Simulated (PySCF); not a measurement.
Geometry relaxation of CH₄ClGeO

- system: CH₄ClGeO, multiplicity 2, SMILES [CH3][Ge]([OH])[Cl]
- method: PBE0-D3(BJ)/def2-SVP geometry optimisation, gas phase (PySCF 2.14.0)

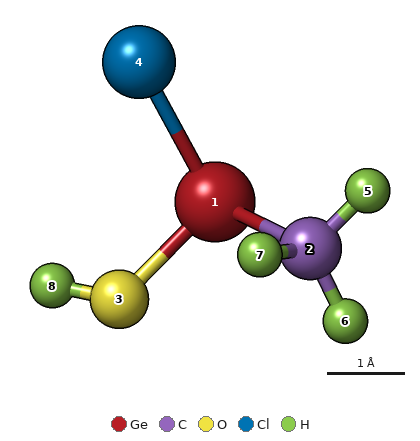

*The input geometry (ball-and-stick view, seen at a tilt; atoms are numbered from 1 in the order of the input). Sticks mark near contacts.*

Bond lengths as drawn: Cl–Ge 2.19 Å, C–Ge 2.09 Å, C–H 1.08 to 1.09 Å, Ge–O 1.79 Å and H–O 0.94 Å.

Input file:
```
{"job": {"xc": "PBE0", "basis": "def2-SVP", "d3": "d3bj", "grid": 2, "kind": "geom", "shake": 0.01}, "charge": 0, "multiplicity": 2}
Ge    -0.537123     0.140068     0.894138
C      0.563167     0.883988    -0.717053
O     -1.414438    -1.164393     0.028093
Cl     0.883740    -0.919379     2.185152
H      1.291219     1.593886    -0.351762
H     -0.102767     1.350816    -1.435312
H      1.059314     0.010453    -1.132411
H     -1.697036    -1.923991     0.501254
```

The first line tells a small driver script what to run in PySCF; the rest is the geometry in Å.

Hardware: 1 CPU thread, shared host.

Launch command:
```bash
OMP_NUM_THREADS=1 python <driver script> task.json out
```

Log:
```
step   0  E = -2651.94615957  max force = 0.028716
step   1  E = -2651.95110788  max force = 0.014208
step   2  E = -2651.95226582  max force = 0.003574
step   3  E = -2651.95249377  max force = 0.001225
step   4  E = -2651.95251955  max force = 0.000577
step   5  E = -2651.95252865  max force = 0.000392
optimisation converged
```

Trajectory as extended XYZ (Å, eV, eV/Å), 6 frames, from step=0 to step=5:
```
8
Properties=species:S:1:pos:R:3:forces:R:3 step=0 energy=-72163.13065
Ge   -0.5371    0.1401    0.8941    0.6082  -0.1654  -1.4719
C     0.5632    0.8840   -0.7170   -0.7972  -0.4349   1.2914
O    -1.4144   -1.1644    0.0281    0.4089   1.4767  -0.6817
Cl    0.8837   -0.9194    2.1852    0.0226   0.0499   0.1264
H     1.2912    1.5939   -0.3518    0.3889   0.4226   0.2411
H    -0.1028    1.3508   -1.4353   -0.3356   0.1167  -0.2675
H     1.0593    0.0104   -1.1324    0.0833  -0.3765  -0.1503
H    -1.6970   -1.9240    0.5012   -0.3790  -1.0891   0.9125
8
Properties=species:S:1:pos:R:3:forces:R:3 step=1 energy=-72163.26530
Ge   -0.5900   -0.0817    0.6786    0.0797   0.2099   0.7306
C     0.5450    1.0070   -0.4438    0.1344   0.0087  -0.6854
O    -1.3528   -1.2826   -0.3758   -0.0377  -0.2701  -0.0504
Cl    0.7941   -1.1415    2.0271   -0.1162  -0.0333  -0.0350
H     1.1876    1.7165    0.0929   -0.1154  -0.0935   0.1736
H    -0.0677    1.5421   -1.1868    0.0711  -0.0253   0.0443
H     1.1691    0.2577   -0.9636    0.0234   0.1917  -0.0271
H    -1.6388   -2.0461    0.1442   -0.0393   0.0119  -0.1506
8
Properties=species:S:1:pos:R:3:forces:R:3 step=2 energy=-72163.29681
Ge   -0.5834   -0.0812    0.7099    0.1671   0.1160   0.0104
C     0.5511    1.0106   -0.4676   -0.0691  -0.1708  -0.1838
O    -1.3453   -1.2891   -0.3585    0.0467   0.0025   0.0746
Cl    0.7754   -1.1663    2.0572   -0.0677   0.0020  -0.0234
H     1.1755    1.7122    0.0978   -0.0393  -0.0048   0.1105
H    -0.0648    1.5542   -1.1983   -0.0255   0.0023   0.0508
H     1.1908    0.2908   -1.0033    0.0056   0.0443   0.0191
H    -1.6529   -2.0597    0.1355   -0.0178   0.0084  -0.0582
8
Properties=species:S:1:pos:R:3:forces:R:3 step=3 energy=-72163.30301
Ge   -0.5673   -0.0741    0.7160    0.0017  -0.0562  -0.0630
C     0.5505    1.0024   -0.4776    0.0042  -0.0309  -0.0186
O    -1.3291   -1.2807   -0.3553    0.0254   0.0352   0.0594
Cl    0.7664   -1.1737    2.0694   -0.0135   0.0012   0.0063
H     1.1593    1.7000    0.1108    0.0056   0.0259  -0.0018
H    -0.0764    1.5505   -1.1938   -0.0215   0.0177   0.0227
H     1.1996    0.2989   -1.0202    0.0123   0.0041   0.0088
H    -1.6564   -2.0518    0.1234   -0.0143   0.0030  -0.0138
8
Properties=species:S:1:pos:R:3:forces:R:3 step=4 energy=-72163.30372
Ge   -0.5617   -0.0790    0.7135   -0.0023  -0.0184  -0.0297
C     0.5531    1.0026   -0.4789    0.0045  -0.0145   0.0200
O    -1.3255   -1.2829   -0.3557    0.0097   0.0088   0.0135
Cl    0.7619   -1.1802    2.0743    0.0009  -0.0012   0.0049
H     1.1565    1.7033    0.1124    0.0009   0.0100  -0.0110
H    -0.0806    1.5514   -1.1887   -0.0104   0.0059   0.0079
H     1.2075    0.3065   -1.0244    0.0058   0.0049  -0.0012
H    -1.6648   -2.0504    0.1202   -0.0092   0.0044  -0.0045
8
Properties=species:S:1:pos:R:3:forces:R:3 step=5 energy=-72163.30396
Ge   -0.5569   -0.0852    0.7108   -0.0024   0.0020   0.0099
C     0.5555    1.0031   -0.4769    0.0013  -0.0005   0.0202
O    -1.3215   -1.2854   -0.3597    0.0031  -0.0056  -0.0163
Cl    0.7597   -1.1874    2.0775    0.0049  -0.0015  -0.0013
H     1.1538    1.7078    0.1152   -0.0009   0.0000  -0.0036
H    -0.0846    1.5512   -1.1816   -0.0001  -0.0021  -0.0046
H     1.2154    0.3152   -1.0260   -0.0008   0.0037  -0.0059
H    -1.6750   -2.0480    0.1135   -0.0051   0.0041   0.0017
```

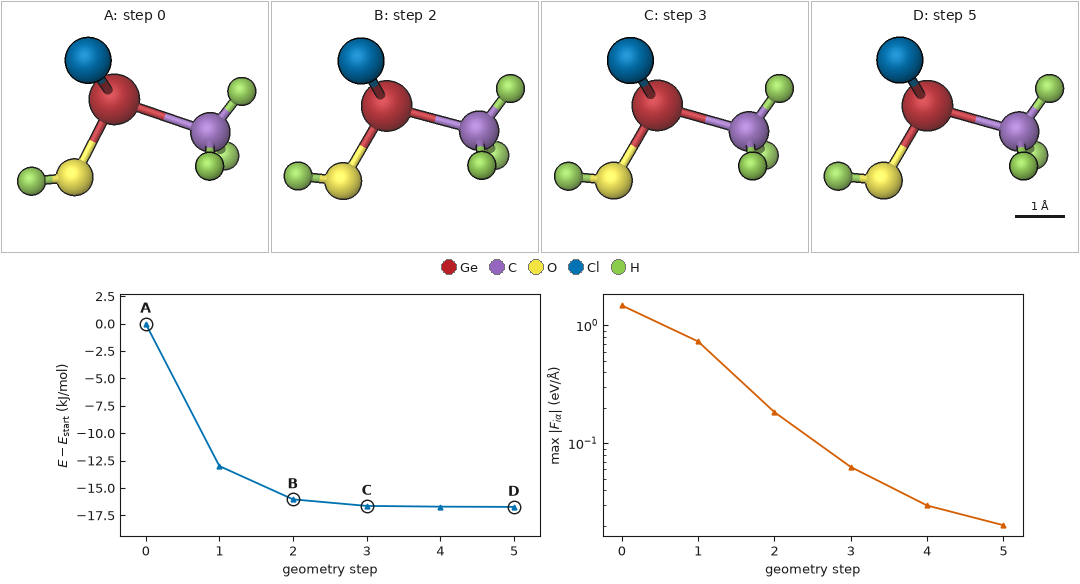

*Frames of the relaxation (ball-and-stick view, seen at a tilt) above the curves, on which the letters mark them (steps are counted from 0).*

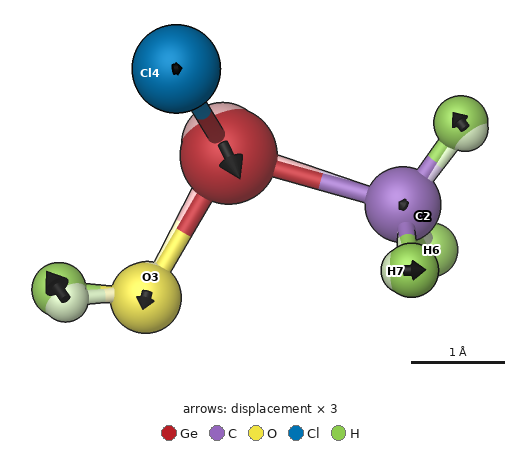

*Start (faint) and end (solid) with the displacements as black arrows, magnified 3 times (ball-and-stick view, seen at a tilt). The two geometries are laid on each other by the best rigid fit.*

The energy falls by 16.7 kJ/mol in 5 geometry steps. Largest force component: 1.5 eV/Å at the start, 0.02 eV/Å at the end. The largest move after the best rigid fit is that of Ge1, 0.16 Å. By element the largest moves are Ge 0.16 Å, H 0.15 Å, O 0.07 Å, Cl 0.04 Å, C 0.03 Å. Distances before and after: Ge1–C2 2.088 → 1.958 Å, O3–H8 0.938 → 0.965 Å, C2–H5 1.080 → 1.098 Å, Ge1–O3 1.795 → 1.781 Å. Among the angles that change: C2–Ge1–O3 98.3° → 104.7°, Ge1–O3–H8 119.5° → 113.3°, Ge1–C2–H7 104.4° → 107.2°. (Atoms are counted from 1 in the order of the input.)

Key numbers:

| quantity | value |
| --- | --- |
| outcome | converged |
| total energy | −2651.952529 hartree |
| ⟨S²⟩ | 0.752 |
| dipole moment | 1.37 D |
| point group | C1 |
| wall time | 87 s |
| peak memory | 0.49 GiB |

Hardware used: one thread of Arm Neoverse N1. The machine was shared with other jobs.
